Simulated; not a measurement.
# The crystal structure of SnPt

SnPt, cubic, space group F4̄3m (No. 216), with a = 5.957 Å. This is the relaxed structure, by PBEsol.

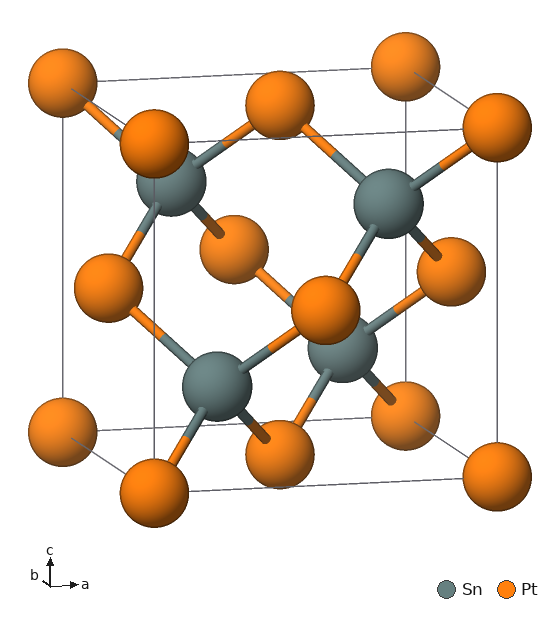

The frame is the conventional cell.

Around each Sn lie four Pt, at the corners of a regular tetrahedron, 2.58 Å away. Each Pt has four Sn neighbours, 2.58 Å away, at the corners of a regular tetrahedron.

With 4 formula units in a cell of 211.4 Å³ the density is 9.86 g/cm³. The structure was constructed for the calculation and doesn't come from an experiment.

Run time: 17 s on 2 threads of Arm Neoverse V1, shared host (cell relaxation, PBEsol, SnPt, 2 atoms, k-mesh 12×12×12, cutoff 420 eV).
